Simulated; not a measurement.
**Ga2B (element-swapped structure): how the settings move a single-point run**

Aim: see which settings change the result for Ga2B (element-swapped structure), by how much, and at what cost.

Program: an electronic-structure code. Level of theory: reference: DFT PBEsol, plane waves, PAW, scalar-relativistic, no spin polarisation. These are calculated values, not measurements.

1 further run of the same task is left out (it didn't finish).

## 1. The system as given

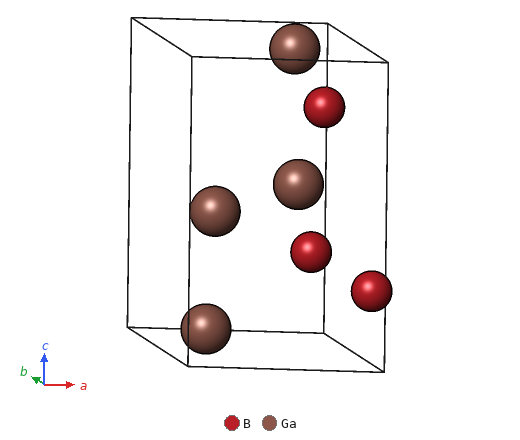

Start, viewed slightly off an axis; boron red, gallium brown.

As a file:

```
CELL_PARAMETERS angstrom
4.18107 0.08186 0.05982
-2.01965 3.54186 -0.08407
0.09617 -0.10054 6.69443
ATOMIC_POSITIONS crystal
B 0.93232 0.00689 0.25990
B 0.98366 0.98628 0.73102
Ga 0.31929 0.61452 0.42937
Ga 0.65766 0.43421 0.98307
Ga 0.28728 0.63684 0.04605
Ga 0.65549 0.33880 0.55734
```

## 2. Baseline

File input.yaml:

```yaml
crystal:
  lattice:
    - [4.18107201, 0.08185638, 0.05982115]
    - [-2.01964574, 3.54185555, -0.08407071]
    - [0.09617226, -0.10053932, 6.69443286]
  atoms:
    - { symbol: B, position: [0.932318, 0.006886, 0.259898] }
    - { symbol: B, position: [0.983661, 0.986282, 0.731018] }
    - { symbol: Ga, position: [0.319288, 0.614519, 0.429367] }
    - { symbol: Ga, position: [0.657664, 0.434208, 0.983071] }
    - { symbol: Ga, position: [0.287278, 0.636838, 0.046051] }
    - { symbol: Ga, position: [0.655491, 0.338804, 0.557344] }
kpoints:
  mp_grid: { grid: [5, 5, 3], shift: [0.5, 0.0, 0.5] }
magnetization:
  spin_polarized: false
scf:
  occupations: { method: fermi_dirac, width: 0.0302 }
hamiltonian:
  pseudopotentials: { kind: paw }
  xc: pbesol
basis:
  ecutwfc: 420
output:
  forces: true
  stress: true
  eigenvalues: true
```

On the command line:

```
dft run input.yaml --threads 1 --pin off --max-ram 2560MiB --backend cpu --events-out ev --progress --plain --runs-dir out
```

The program printed (excerpt; [...] marks lines left out):

```text
Warning: RAYON_NUM_THREADS=1 ignored (pool sized by the plan → 1); use --threads N
[...]
Pseudopotentials: kind: paw
Pseudopotential: B, paw, valence charge 3, recommended cutoff 420 eV (normal), B.paw
Pseudopotential: Ga, paw, valence charge 13, recommended cutoff 420 eV (normal), Ga.paw
Functional definition: PBEsol
[...]
Crystal: 6 atoms, lattice volume = 100.199 Å³
Basis set: ecut = 420 eV, 1931 PW (Γ), exchange–correlation on 60×60×90 points (8 copies of the dense FFT grid, shifted against one another)
Bands: 35, of which v1, the nominal top of the filled ones, is band 29 counted from 1 (28 counted from 0)
Symmetry: 1 space group operations
Space group: P1 (ITA 1), of the structure as read, at distance tolerance 4.6e-5 Å
k-points: 38 of 75 (time reversal used)
[...]
SCF iter   1: F=—  HF=-15270.706330 eV  |F-HF|=—  |Δ(HF+E_count)|=         —  Δρ=5.41e-3  dr2=5.02e-2  ethr=1.77e-3  ⟨swp⟩=6.2  Hψ=4970  notcnv=0
[...]
SCF iter   8: F=-15270.693276 eV  HF=-15270.693276 eV  |F-HF|=1.16e-8  |Δ(HF+E_count)|=   3.66e-7  Δρ=6.01e-6  dr2=5.73e-8  ethr=1.72e-10  ⟨swp⟩=6.0  Hψ=6351  notcnv=0
[...]
SCF converged after 8 iterations
Free energy (F): -15270.693276 eV
[...]
E sigma→0 (E₀):  -15270.689844 eV
Entropy (-TS):   -0.006865 eV (-1.144 meV/atom)
Fermi energy:    8.115497 eV
[...]
--- Forces (eV/Å), atoms counted from 1 ---
  atom   1  B     -0.24299359     0.08196140     0.17396664
  atom   2  B      0.09501238    -0.12458044    -0.44728237
  atom   3  Ga    -0.65746757     0.43266363    -0.31605587
  atom   4  Ga     3.36921604    -1.45531692    -1.33278833
  atom   5  Ga    -3.45927900     1.72847633     0.70617557
  atom   6  Ga     0.89549323    -0.66318477     1.21597550
[...]
--- Stress (GPa, compression-positive) ---
        7.461063      -4.862255      -0.744999
       -4.862253     -10.197083      -0.077465
       -0.744998      -0.077465      -4.126387
  P = ⅓ Tr σ = -2.2875 GPa (-22.875 kbar)
--- Band table (eV; the first three rows and the last of 38) ---
[...]
```

Wall time 24 s (1 thread of an Arm CPU, shared host); peak memory 0.35 GiB.

## 3. The same system, input altered

Edit input.yaml of step 2 so:

```diff
@@ -17,5 +17,5 @@
 scf:
-  occupations: { method: fermi_dirac, width: 0.0302 }
+  occupations: { method: tetrahedron }
 hamiltonian:
-  pseudopotentials: { kind: paw }
+  pseudopotentials: { kind: paw, source: jth }
   xc: pbesol
@@ -23,2 +23,3 @@
   ecutwfc: 420
+  ecutrho_ratio: 9
 output:
```

On the command line:

```
dft run input.yaml --threads 1 --pin off --max-ram 2560MiB --backend cpu --events-out ev --progress --plain --runs-dir out
```

The program printed:

```text
Error: inconsistent input (hamiltonian.pseudopotentials.source, hamiltonian.xc, hamiltonian.pseudopotentials.xc_functional): this build's library has no table of `source: jth` for `kind: paw` and the PBEsol files: it has one for `kind: paw` and the PBE files, or for `kind: paw` and the LDA files. Leave `source` out
```

Wall time 0.03 s (1 thread, shared host); peak memory 0.12 GiB.

## 4. Why it ended so

Nothing was computed: the input was turned down at the start. The line that matters: «inconsistent input (hamiltonian.pseudopotentials.source, hamiltonian.xc ...»

In the input, hamiltonian.pseudopotentials.source is jth. The program refuses this combination of settings.

The cure: delete hamiltonian.pseudopotentials.source (the default then holds).

## 5. Changing settings: xc_grid 3

Edit input.yaml of step 2 so:

```diff
@@ -23,2 +23,3 @@
   ecutwfc: 420
+  xc_grid: 3
 output:
@@ -27 +28,5 @@
   eigenvalues: true
+  write_density: true
+  write_potential: true
+  elf: true
+  volumetric_format: npy
```

On the command line:

```
dft run input.yaml --threads 1 --pin off --max-ram 2560MiB --backend cpu --events-out ev --progress --plain --runs-dir out
```

The program printed (excerpt; [...] marks lines left out):

```text
Warning: RAYON_NUM_THREADS=1 ignored (pool sized by the plan → 1); use --threads N
[...]
[... 4 set-up lines as earlier in the session ...]
[...]
Crystal: 6 atoms, lattice volume = 100.199 Å³
Basis set: ecut = 420 eV, 1931 PW (Γ), exchange–correlation on 90×90×135 points (27 copies of the dense FFT grid, shifted against one another)
Bands: 35, of which v1, the nominal top of the filled ones, is band 29 counted from 1 (28 counted from 0)
[... 2 set-up lines as earlier in the session ...]
k-points: 38 of 75 (time reversal used)
[...]
SCF iter   1: F=—  HF=-15270.706329 eV  |F-HF|=—  |Δ(HF+E_count)|=         —  Δρ=5.41e-3  dr2=5.02e-2  ethr=1.77e-3  ⟨swp⟩=6.2  Hψ=4970  notcnv=0
[...]
SCF iter   8: F=-15270.693277 eV  HF=-15270.693277 eV  |F-HF|=1.16e-8  |Δ(HF+E_count)|=   3.66e-7  Δρ=6.01e-6  dr2=5.72e-8  ethr=1.72e-10  ⟨swp⟩=9.0  Hψ=9863  notcnv=0
[...]
SCF converged after 8 iterations
Free energy (F): -15270.693277 eV
[...]
E sigma→0 (E₀):  -15270.689844 eV
Entropy (-TS):   -0.006865 eV (-1.144 meV/atom)
Fermi energy:    8.115497 eV
[...]
--- Forces (eV/Å), atoms counted from 1 ---
  atom   1  B     -0.24299358     0.08196140     0.17396658
  atom   2  B      0.09501240    -0.12458039    -0.44728228
  atom   3  Ga    -0.65746755     0.43266363    -0.31605613
  atom   4  Ga     3.36921611    -1.45531707    -1.33278800
  atom   5  Ga    -3.45927906     1.72847636     0.70617591
  atom   6  Ga     0.89549326    -0.66318486     1.21597513
[...]
--- Stress (GPa, compression-positive) ---
        7.461063      -4.862255      -0.744998
       -4.862253     -10.197084      -0.077465
       -0.744998      -0.077465      -4.126387
  P = ⅓ Tr σ = -2.2875 GPa (-22.875 kbar)
--- Band table (eV; the first three rows and the last of 38) ---
[...]
```

Run time: 31 s. Hardware: 1 thread of an Arm CPU, shared host; peak memory 0.39 GiB.

Changing the numerical grids hardly moves the energy: 0.0 meV/atom.

## 6. Variant: lower_state_search light

Edit input.yaml of step 2 so:

```diff
@@ -18,2 +18,3 @@
   occupations: { method: fermi_dirac, width: 0.0302 }
+  lower_state_search: light
 hamiltonian:
```

On the command line:

```
dft run input.yaml --threads 1 --pin off --max-ram 2560MiB --backend cpu --events-out ev --progress --plain --runs-dir out
```

The program printed (excerpt; [...] marks lines left out):

```text
Warning: RAYON_NUM_THREADS=1 ignored (pool sized by the plan → 1); use --threads N
[...]
[... 4 set-up lines as earlier in the session ...]
[...]
Crystal: 6 atoms, lattice volume = 100.199 Å³
Basis set: ecut = 420 eV, 1931 PW (Γ), exchange–correlation on 60×60×90 points (8 copies of the dense FFT grid, shifted against one another)
Bands: 35, of which v1, the nominal top of the filled ones, is band 29 counted from 1 (28 counted from 0)
[... 2 set-up lines as earlier in the session ...]
k-points: 38 of 75 (time reversal used)
[...]
SCF iter   1: F=—  HF=-15270.706330 eV  |F-HF|=—  |Δ(HF+E_count)|=         —  Δρ=5.41e-3  dr2=5.02e-2  ethr=1.77e-3  ⟨swp⟩=6.2  Hψ=4970  notcnv=0
[...]
SCF iter   8: F=-15270.693276 eV  HF=-15270.693276 eV  |F-HF|=1.16e-8  |Δ(HF+E_count)|=   3.66e-7  Δρ=6.01e-6  dr2=5.73e-8  ethr=1.72e-10  ⟨swp⟩=6.0  Hψ=6351  notcnv=0
[...]
SCF converged after 8 iterations
Free energy (F): -15270.693276 eV
[...]
E sigma→0 (E₀):  -15270.689844 eV
Entropy (-TS):   -0.006865 eV (-1.144 meV/atom)
Fermi energy:    8.115497 eV
[...]
--- Forces (eV/Å), atoms counted from 1 ---
  atom   1  B     -0.24299359     0.08196140     0.17396664
  atom   2  B      0.09501238    -0.12458044    -0.44728237
  atom   3  Ga    -0.65746757     0.43266363    -0.31605587
  atom   4  Ga     3.36921604    -1.45531692    -1.33278833
  atom   5  Ga    -3.45927900     1.72847633     0.70617557
  atom   6  Ga     0.89549323    -0.66318477     1.21597550
[...]
--- Stress (GPa, compression-positive) ---
        7.461063      -4.862255      -0.744999
       -4.862253     -10.197083      -0.077465
       -0.744998      -0.077465      -4.126387
  P = ⅓ Tr σ = -2.2875 GPa (-22.875 kbar)
--- Band table (eV; the first three rows and the last of 38) ---
[...]
```

Wall time 29 s (1 thread of an Arm CPU, shared host); peak memory 0.36 GiB.

The changed input (search for lower states) leaves the energy the same to the digits printed.

## 7. All runs together

| run | ending | energy change | pressure (GPa) | gap (eV) | force (eV/Å) | cycles | time |
| --- | --- | --- | --- | --- | --- | --- | --- |
| reference | converged | 0 | -2.3 | 0.00 | 3.93 | 8 | 24 s |
| 1: occupations.method tetrahedron, pseudopotentials.source jth, ecutrho_ratio 9, width left out | refused | - | - | - | - | - | 0.03 s |
| 2: xc_grid 3 | converged | 0.0 meV/atom | -2.3 | 0.00 | 3.93 | 8 | 31 s |
| 3: lower_state_search light | converged | 0.0 meV/atom | -2.3 | 0.00 | 3.93 | 8 | 29 s |

Times don't compare one to one where runs were asked for different outputs or read a saved state (see the inputs); cycles may leave out searches for a lower state.

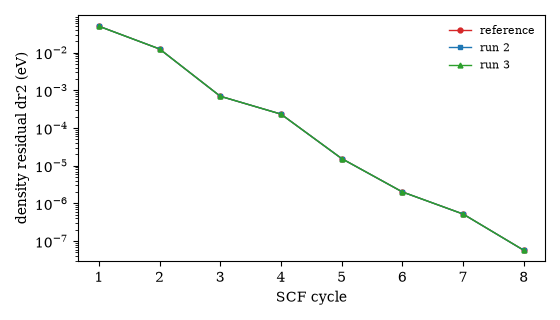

Residual by cycle in the longest SCF loop of each run; runs are numbered as in the table.

What this shows: Of the converged runs whose energies compare with the reference's, none moves it noticeably. 1 of the 3 altered inputs did not end normally.

Caveats on the reference run: its mesh is coarse for a cell with so small a gap or none; the cell is far from equilibrium (forces up to 3.9 eV/Å), so its values aren't those of the relaxed material; the structure is made up and not relaxed.
